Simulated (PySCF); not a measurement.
# C₅H₄F₃NS: a tour of settings

Aim: see how C₅H₄F₃NS (`CS/C(F)=C(\C#N)C(F)F`) answers to the choice of functional, basis, grid and SCF options.

The runs use PySCF 2.14.0, with density-fitted response routines of our own; the level of theory stands in each step. All values are computed, except where a source is named. Atoms count from 0, in the outputs and in this text.

## 1. The starting structure

14 atoms, charge 0, multiplicity 1; geometry from: GFN2-xTB.

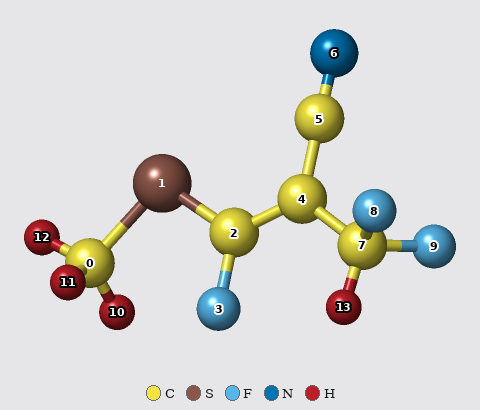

As it starts; carbon yellow, sulfur brown, fluorine blue, nitrogen blue, hydrogen red, atoms numbered.

## 2. Ultraviolet spectrum: PBE0/ANO-RCC-VDZP

Job settings and geometry (Å):

```
{"job": {"kind": "uv", "xc": "PBE0", "basis": "ANO-RCC-VDZP", "nstates": 12, "ntriplets": 2, "tda": false}, "charge": 0, "multiplicity": 1}
C     -2.400196    -0.331812    -1.602025
S     -1.791632    -0.432708     0.110924
C     -0.123532    -0.010617    -0.123287
F      0.233558     0.252262    -1.385725
C      0.794243     0.062062     0.864525
C      0.431731    -0.213216     2.198171
N      0.154447    -0.433926     3.287774
C      2.228587     0.435465     0.590251
F      3.071120    -0.547883     0.985723
F      2.584206     1.542222     1.284414
H     -2.271525     0.677905    -1.979270
H     -1.871456    -1.048396    -2.222742
H     -3.454297    -0.583113    -1.553548
H      2.414069     0.631285    -0.477350
```

Level: TDDFT PBE0/ANO-RCC-VDZP, vertical, gas phase, core orbitals frozen in the response.

Launch:

```
OMP_NUM_THREADS=1 python probes_run.py task.json out
```

One launch serves the whole session: the jobs run in the order shown.

The program printed:

```text
coarse grid: 13856 points
cycle   1  E = -944.3847827885  dE =  1.671e+00  |g| = 8.988e-01  |ddm| = 5.454e+00
cycle   2  E = -943.9304958081  dE =  4.543e-01  |g| = 1.718e+00  |ddm| = 2.158e+00
cycle   3  E = -944.5369173591  dE = -6.064e-01  |g| = 2.773e-01  |ddm| = 1.568e+00
cycle   4  E = -944.5516275918  dE = -1.471e-02  |g| = 1.045e-01  |ddm| = 3.008e-01
cycle   5  E = -944.5537025191  dE = -2.075e-03  |g| = 2.994e-02  |ddm| = 9.441e-02
cycle   6  E = -944.5539106620  dE = -2.081e-04  |g| = 8.239e-03  |ddm| = 3.434e-02
cycle   7  E = -944.5539251988  dE = -1.454e-05  |g| = 2.592e-03  |ddm| = 9.531e-03
cycle   8  E = -944.5539267097  dE = -1.511e-06  |g| = 4.846e-04  |ddm| = 2.882e-03
final grid: 135080 points
cycle   9  E = -944.5603456927  dE = -3.745e-05  |g| = 8.274e-03  |ddm| = 3.414e-02
cycle  10  E = -944.5603318323  dE =  1.386e-05  |g| = 1.125e-02  |ddm| = 2.085e-02
cycle  11  E = -944.5603631968  dE = -3.136e-05  |g| = 1.569e-03  |ddm| = 1.229e-02
cycle  12  E = -944.5603636172  dE = -4.204e-07  |g| = 7.397e-04  |ddm| = 1.797e-03
cycle  13  E = -944.5603637331  dE = -1.159e-07  |g| = 1.665e-04  |ddm| = 6.882e-04
cycle  14  E = -944.5603637382  dE = -5.110e-09  |g| = 5.242e-05  |ddm| = 1.581e-04
cycle  15  E = -944.5603637389  dE = -6.639e-10  |g| = 1.366e-05  |ddm| = 6.422e-05
converged SCF energy = -944.5603637389

Static polarisability (au): isotropic 81.888, principal 49.035 79.353 117.277

Singlet excitations
state   eV       nm        f      main configurations
  1   5.0135    247.3   0.00000   H->L+1 0.95
  2   5.1257    241.9   0.36016   H->L 0.95
  3   6.3344    195.7   0.00002   H-2->L 0.79
  4   6.4884    191.1   0.00028   H->L+2 0.40, H->L+3 0.19, H-2->L 0.18
  5   6.6864    185.4   0.00067   H->L+2 0.43, H->L+3 0.39, H->L+4 0.08
  6   6.7709    183.1   0.05303   H-1->L 0.85
  7   7.0967    174.7   0.00005   H->L+4 0.61, H-1->L+1 0.24
  8   7.1555    173.3   0.00003   H-1->L+1 0.46, H->L+3 0.31, H->L+4 0.18
  9   7.3439    168.8   0.00244   H-3->L 0.94
 10   7.6117    162.9   0.00714   H-5->L 0.84
 11   7.7024    161.0   0.00131   H-4->L 0.92
 12   7.7336    160.3   0.00142   H->L+5 0.71

Triplet excitations (Tamm-Dancoff, eV): 3.3306 4.6773
```

Wall time 70 s (1 thread of Arm Neoverse N1, shared host); peak memory 0.83 GiB.

Frontier orbitals and where they lie:

```tsv
orbital	eV	atoms
HOMO−3	-10.45	N6 49 %, C5 18 %, F8 7 %
HOMO−2	-9.70	N6 36 %, C5 27 %, C7 8 %
HOMO−1	-9.40	S1 29 %, N6 20 %, C2 17 %
HOMO	-7.40	S1 40 %, C4 22 %, N6 10 %
LUMO	-1.74	C2 36 %, C4 17 %, S1 13 %
LUMO+1	-0.93	S1 25 %, C0 15 %, H10 9 %
LUMO+2	0.38	H12 17 %, H11 14 %, H10 14 %
```

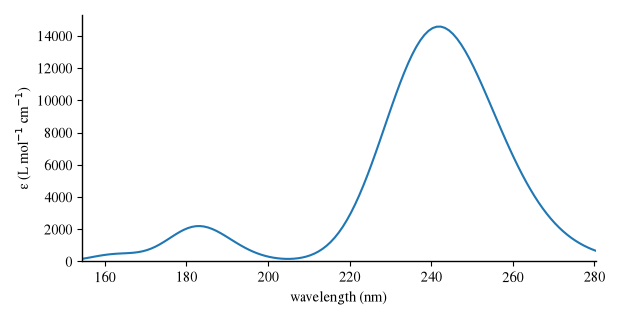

Absorption spectrum: each of the 12 states is a Gaussian band of 0.4 eV half-width at 1/e. Beyond the last state computed it falls off for lack of states.

Ground-state properties from the same run:

```tsv
property	computed
dipole moment (D)	6.83
polarisability (Å³)	12.13
HOMO–LUMO gap (eV)	5.66
−ε(HOMO) (eV)	7.40
```

## 3. J couplings: BHandHLYP/6-31G*

Settings changed since step 2:

```diff
@@ -1,2 +1,2 @@
-{"job": {"kind": "uv", "xc": "PBE0", "basis": "ANO-RCC-VDZP", "nstates": 12, "ntriplets": 2, "tda": false}, "charge": 0, "multiplicity": 1}
+{"job": {"kind": "j", "xc": "BHandHLYP", "basis": "6-31G*"}, "charge": 0, "multiplicity": 1}
 C     -2.400196    -0.331812    -1.602025
```

Level: BHandHLYP/6-31G* indirect spin-spin coupling, non-relativistic, gas phase.

The program printed:

```text
coarse grid: 13856 points
cycle   1  E = -944.8758004080  dE =  1.844e+00  |g| = 1.015e+00  |ddm| = 4.072e+00
cycle   2  E = -944.6913890337  dE =  1.844e-01  |g| = 1.421e+00  |ddm| = 2.038e+00
cycle   3  E = -945.0899662573  dE = -3.986e-01  |g| = 1.962e-01  |ddm| = 1.398e+00
cycle   4  E = -945.0969091300  dE = -6.943e-03  |g| = 9.301e-02  |ddm| = 2.222e-01
cycle   5  E = -945.0987428000  dE = -1.834e-03  |g| = 1.472e-02  |ddm| = 9.389e-02
cycle   6  E = -945.0987964214  dE = -5.362e-05  |g| = 4.782e-03  |ddm| = 1.950e-02
cycle   7  E = -945.0988025378  dE = -6.116e-06  |g| = 1.606e-03  |ddm| = 6.163e-03
final grid: 135080 points
cycle   8  E = -945.0630682978  dE = -1.042e-05  |g| = 3.861e-03  |ddm| = 1.427e-02
cycle   9  E = -945.0630675675  dE =  7.304e-07  |g| = 4.566e-03  |ddm| = 6.250e-03
cycle  10  E = -945.0630713261  dE = -3.759e-06  |g| = 5.770e-04  |ddm| = 3.528e-03
cycle  11  E = -945.0630713883  dE = -6.222e-08  |g| = 2.840e-04  |ddm| = 7.089e-04
cycle  12  E = -945.0630714051  dE = -1.685e-08  |g| = 6.749e-05  |ddm| = 2.823e-04
cycle  13  E = -945.0630714063  dE = -1.110e-09  |g| = 1.694e-05  |ddm| = 7.097e-05
cycle  14  E = -945.0630714063  dE = -7.685e-11  |g| = 5.128e-06  |ddm| = 2.341e-05
converged SCF energy = -945.0630714063

Indirect spin-spin couplings (Hz)
  i      j    bonds     total        FC       PSO       DSO        SD
  0 C    3 F    3     16.451    17.316    -1.197     0.222     0.111
  0 C    8 F    5     -0.164    -0.091     0.106    -0.163    -0.015
  0 C    9 F    5     -0.167    -0.094     0.106    -0.163    -0.015
  0 C   10 H    1    163.793   162.486     0.513     0.794         -
  0 C   11 H    1    163.755   162.447     0.514     0.794         -
  0 C   12 H    1    158.682   157.327     0.618     0.737         -
  1 S    3 F    2    -25.134    -7.082   -17.262    -0.015    -0.775
  1 S    8 F    4      1.373     1.715     0.383    -0.049    -0.677
  1 S    9 F    4      1.372     1.714     0.384    -0.049    -0.678
  1 S   10 H    2     -0.425    -0.384    -0.007    -0.035         -
  1 S   11 H    2     -0.425    -0.382    -0.008    -0.035         -
  1 S   12 H    2      6.616     6.181     0.460    -0.025         -
  1 S   13 H    4     -0.241    -0.144    -0.036    -0.061         -
  2 C    3 F    1   -256.940  -229.416   -21.302     1.263    -7.486
  2 C    8 F    3     12.500    13.293     1.688    -0.079    -2.401
  2 C    9 F    3     12.492    13.285     1.688    -0.079    -2.401
  2 C   10 H    3      0.912     1.001    -0.216     0.126         -
  2 C   11 H    3      0.890     0.980    -0.215     0.125         -
  2 C   12 H    3      8.645     8.946     0.093    -0.394         -
  2 C   13 H    3      0.982     1.113    -0.421     0.291         -
  3 F    4 C    2     44.663    50.057   -17.513     0.083    12.037
  3 F    5 C    3     -0.066     1.707     0.563    -0.206    -2.130
  3 F    6 N    4     -7.914    -3.712    -0.248     0.130    -4.083
  3 F    7 C    3      5.365     6.670    -2.000     0.336     0.359
  3 F    8 F    4      3.211    13.553    -7.637    -0.357    -2.347
  3 F    9 F    4      3.201    13.538    -7.632    -0.358    -2.348
  3 F   10 H    4      1.850     1.796    -1.297     1.187     0.162
  3 F   11 H    4      1.826     1.774    -1.290     1.181     0.160
  3 F   12 H    4      7.447     8.543     0.237    -1.231    -0.103
  3 F   13 H    4      2.496     1.968    -1.364     2.092    -0.200
  4 C    8 F    2     19.872    19.206    -1.528     0.215     1.979
  4 C    9 F    2     19.860    19.192    -1.527     0.215     1.980
  4 C   10 H    4      0.873     0.994     0.061    -0.182         -
  4 C   11 H    4      0.879     0.999     0.061    -0.181         -
  4 C   13 H    2      7.175     7.264    -0.285     0.196         -
  5 C    8 F    3      3.001     3.485    -0.656     0.191    -0.019
  5 C    9 F    3      2.996     3.481    -0.656     0.191    -0.020
  5 C   10 H    5     -0.671    -0.578     0.065    -0.158         -
  5 C   11 H    5     -0.672    -0.580     0.065    -0.157         -
  5 C   13 H    3      5.399     5.503     0.214    -0.319         -
  6 N    8 F    4      0.838     1.077    -0.132     0.048    -0.156
  6 N    9 F    4      0.838     1.079    -0.132     0.048    -0.156
  6 N   13 H    4     -0.392    -0.396    -0.172     0.176         -
  7 C    8 F    1   -197.332  -201.753    -7.306     1.230    10.497
  7 C    9 F    1   -197.347  -201.768    -7.306     1.230    10.497
  7 C   10 H    5     -0.313    -0.293     0.050    -0.070         -
  7 C   11 H    5     -0.314    -0.294     0.050    -0.070         -
  7 C   12 H    5      0.616     0.709     0.103    -0.196         -
  7 C   13 H    1    205.946   205.053    -0.745     1.638         -
  8 F    9 F    2    355.433   176.648   103.298    -0.234    75.720
  8 F   10 H    6      0.945     1.187     0.386    -0.659     0.032
  8 F   11 H    6      0.607     0.717     0.254    -0.362    -0.001
  8 F   12 H    6     -0.199     0.096     0.389    -0.746     0.062
  8 F   13 H    2     56.703    60.418    -0.102    -0.438    -3.175
  9 F   10 H    6      0.603     0.712     0.255    -0.363    -0.001
  9 F   11 H    6      0.948     1.190     0.386    -0.660     0.032
  9 F   12 H    6     -0.197     0.098     0.389    -0.746     0.062
  9 F   13 H    2     56.707    60.423    -0.103    -0.438    -3.176
 10 H   11 H    2    -14.999   -14.084     1.362    -2.277         -
 10 H   12 H    2    -18.160   -17.166     1.426    -2.420         -
 11 H   12 H    2    -18.168   -17.174     1.426    -2.419         -
 12 H   13 H    6     -0.419    -0.032     0.447    -0.833         -
```

Run time: 63 s. Hardware: 1 thread of Arm Neoverse N1, shared host; peak memory 0.81 GiB.

This basis has no tight s functions, so the Fermi-contact terms are rough.

Couplings of 1 Hz or more over one to four bonds, nine at most for each number, with means over like pairs (isotopes 13C, 19F, 1H, 15N, 33S):

```tsv
pair	bonds	J (Hz)	Fermi contact (Hz)	dihedral (°)
C2–F3	1	-256.9	-229.4	–
C7–H13	1	205.9	205.1	–
C7–F8	1	-197.3	-201.8	–
C0–H10	1	162.1	160.8	–
F8–F9	2	355.4	176.6	–
F8–H13	2	56.7	60.4	–
F3–C4	2	44.7	50.1	–
S1–F3	2	-25.1	-7.1	–
C4–F8	2	19.9	19.2	–
H10–H11	2	-17.1	-16.1	–
C4–H13	2	7.2	7.3	–
S1–H10	2	1.9	1.8	–
C0–F3	3	16.5	17.3	0
C2–F8	3	12.5	13.3	-121
C5–H13	3	5.4	5.5	180
F3–C7	3	5.4	6.7	0
C2–H10	3	3.5	3.6	–
C5–F8	3	3.0	3.5	59
F3–N6	4	-7.9	-3.7	–
F3–H10	4	3.7	4.0	–
F3–F8	4	3.2	13.5	–
F3–H13	4	2.5	2.0	–
S1–F8	4	1.4	1.7	–
```

Means hide unlike values in this fixed geometry: S1–H10 from -0.4 to 6.6 Hz; C2–H10 from 0.9 to 8.6 Hz; F3–H10 from 1.8 to 7.4 Hz. They hold only if the pairs exchange fast.

The spin-dipole term was solved for some atoms only; pairs without it lack that part.

The response was solved for the nuclei of F, H alone, so couplings that need other nuclei can be missing.

Quadrupole couplings from the field gradients of the same density:

```tsv
atom	isotope	eQq/h (MHz)	η
S1	33S	41.7	0.84
N6	14N	-4.018	0.28
```

## 4. Indirect couplings: PBE/IGLO-II

Settings changed since step 3:

```diff
@@ -1,2 +1,2 @@
-{"job": {"kind": "j", "xc": "BHandHLYP", "basis": "6-31G*"}, "charge": 0, "multiplicity": 1}
+{"job": {"kind": "j", "xc": "PBE", "basis": "IGLO-II"}, "charge": 0, "multiplicity": 1}
 C     -2.400196    -0.331812    -1.602025
```

Method: PBE/IGLO-II indirect spin-spin coupling, non-relativistic, gas phase.

The program printed:

```text
coarse grid: 13856 points
cycle   1  E = -944.5492902774  dE =  1.409e+00  |g| = 9.661e-01  |ddm| = 3.473e+00
cycle   2  E = -943.6471210220  dE =  9.022e-01  |g| = 2.256e+00  |ddm| = 2.207e+00
cycle   3  E = -944.6437361740  dE = -9.966e-01  |g| = 5.541e-01  |ddm| = 1.849e+00
cycle   4  E = -944.7070786969  dE = -6.334e-02  |g| = 1.858e-01  |ddm| = 4.267e-01
cycle   5  E = -944.7119112783  dE = -4.833e-03  |g| = 9.548e-02  |ddm| = 1.698e-01
cycle   6  E = -944.7137772987  dE = -1.866e-03  |g| = 3.471e-02  |ddm| = 8.723e-02
cycle   7  E = -944.7140405354  dE = -2.632e-04  |g| = 9.293e-03  |ddm| = 3.089e-02
cycle   8  E = -944.7140594125  dE = -1.888e-05  |g| = 3.446e-03  |ddm| = 9.552e-03
cycle   9  E = -944.7140618269  dE = -2.414e-06  |g| = 7.881e-04  |ddm| = 3.285e-03
final grid: 135080 points
cycle  10  E = -944.7481399175  dE = -1.382e-04  |g| = 1.559e-02  |ddm| = 3.614e-02
cycle  11  E = -944.7480237948  dE =  1.161e-04  |g| = 2.782e-02  |ddm| = 2.744e-02
cycle  12  E = -944.7481810777  dE = -1.573e-04  |g| = 4.406e-03  |ddm| = 2.091e-02
cycle  13  E = -944.7481838221  dE = -2.744e-06  |g| = 2.713e-03  |ddm| = 4.355e-03
cycle  14  E = -944.7481853145  dE = -1.492e-06  |g| = 7.333e-04  |ddm| = 1.814e-03
cycle  15  E = -944.7481854183  dE = -1.038e-07  |g| = 2.495e-04  |ddm| = 6.005e-04
cycle  16  E = -944.7481854339  dE = -1.560e-08  |g| = 8.813e-05  |ddm| = 2.970e-04
cycle  17  E = -944.7481854358  dE = -1.884e-09  |g| = 3.147e-05  |ddm| = 9.282e-05
cycle  18  E = -944.7481854360  dE = -2.321e-10  |g| = 5.761e-06  |ddm| = 2.897e-05
converged SCF energy = -944.7481854360

Indirect spin-spin couplings (Hz)
  i      j    bonds     total        FC       PSO       DSO        SD
  0 C    3 F    3     20.192    21.186    -1.373     0.217     0.162
  0 C    8 F    5     -0.183    -0.161     0.187    -0.167    -0.042
  0 C    9 F    5     -0.185    -0.164     0.187    -0.167    -0.042
  0 C   10 H    1    131.543   130.456     0.288     0.799         -
  0 C   11 H    1    131.492   130.405     0.289     0.798         -
  0 C   12 H    1    125.955   124.824     0.394     0.737         -
  1 S    3 F    2    -33.964   -12.908   -21.840    -0.022     0.807
  1 S    8 F    4      0.380     0.515     0.643    -0.050    -0.727
  1 S    9 F    4      0.380     0.512     0.646    -0.050    -0.728
  1 S   10 H    2      0.363     0.195     0.205    -0.037         -
  1 S   11 H    2      0.363     0.197     0.203    -0.037         -
  1 S   12 H    2      9.700     9.220     0.508    -0.027         -
  2 C    3 F    1   -437.944  -412.261   -25.964     1.147    -0.865
  2 C    8 F    3      3.854     4.029     2.132    -0.085    -2.222
  2 C    9 F    3      3.852     4.028     2.132    -0.085    -2.222
  2 C   10 H    3      2.082     2.177    -0.214     0.119         -
  2 C   11 H    3      2.057     2.152    -0.213     0.118         -
  2 C   12 H    3      8.854     8.959     0.294    -0.398         -
  2 C   13 H    3      1.637     1.852    -0.507     0.292         -
  3 F    4 C    2     11.245    23.823   -19.546     0.064     6.903
  3 F    5 C    3      6.636     7.333    -0.313    -0.222    -0.162
  3 F    6 N    4     -2.844     0.470    -0.757     0.134    -2.690
  3 F    7 C    3     12.030    13.752    -2.444     0.334     0.388
  3 F    8 F    4    -10.411     2.883   -11.197    -0.402    -1.695
  3 F    9 F    4    -10.437     2.853   -11.189    -0.403    -1.698
  3 F   10 H    4      1.654     1.945    -1.573     1.191     0.092
  3 F   11 H    4      1.634     1.925    -1.564     1.184     0.090
  3 F   12 H    4      8.302     9.091     0.630    -1.246    -0.173
  3 F   13 H    4      2.589     2.326    -1.662     2.086    -0.162
  4 C    8 F    2     23.364    23.414    -2.024     0.195     1.779
  4 C    9 F    2     23.394    23.441    -2.023     0.195     1.781
  4 C   12 H    4      0.496     0.517     0.297    -0.318         -
  4 C   13 H    2      8.905     9.075    -0.368     0.198         -
  5 C    8 F    3      0.660     1.165    -0.630     0.178    -0.052
  5 C    9 F    3      0.632     1.137    -0.630     0.177    -0.053
  5 C   10 H    5     -0.364    -0.334     0.131    -0.160         -
  5 C   11 H    5     -0.365    -0.335     0.130    -0.160         -
  5 C   12 H    5      0.154     0.200     0.153    -0.198         -
  5 C   13 H    3      5.791     5.755     0.361    -0.326         -
  6 N    8 F    4     -0.211     0.029    -0.189     0.051    -0.101
  6 N    9 F    4     -0.211     0.029    -0.190     0.051    -0.102
  6 N   13 H    4     -0.273    -0.222    -0.229     0.178         -
  7 C    8 F    1   -356.902  -351.628   -16.740     1.130    10.337
  7 C    9 F    1   -356.864  -351.591   -16.739     1.130    10.337
  7 C   10 H    5     -0.208    -0.199     0.059    -0.068         -
  7 C   11 H    5     -0.209    -0.200     0.059    -0.068         -
  7 C   12 H    5      0.923     0.954     0.165    -0.196         -
  7 C   13 H    1    166.360   165.925    -1.245     1.680         -
  8 F    9 F    2    199.965     6.458   109.357    -0.405    84.555
  8 F   10 H    6      1.456     1.462     0.678    -0.672    -0.012
  8 F   11 H    6      0.864     0.815     0.430    -0.372    -0.008
  8 F   12 H    6      0.248     0.238     0.703    -0.755     0.063
  8 F   13 H    2     52.556    55.516     0.674    -0.566    -3.068
  9 F   10 H    6      0.861     0.812     0.431    -0.373    -0.008
  9 F   11 H    6      1.462     1.468     0.677    -0.672    -0.011
  9 F   12 H    6      0.252     0.241     0.703    -0.755     0.063
  9 F   13 H    2     52.591    55.553     0.673    -0.566    -3.068
 10 H   11 H    2     -8.880    -8.999     2.419    -2.300         -
 10 H   12 H    2    -11.958   -12.037     2.523    -2.444         -
 11 H   12 H    2    -11.965   -12.045     2.522    -2.443         -
```

Wall time 88 s (1 thread of Arm Neoverse N1, shared host); peak memory 0.88 GiB.

In short: J(C2,F3) -437.9 Hz, J(C7,F8) -356.9 Hz, J(F8,F9) 200.0 Hz (means over like pairs).

(Part 1 of 2 ends here.)
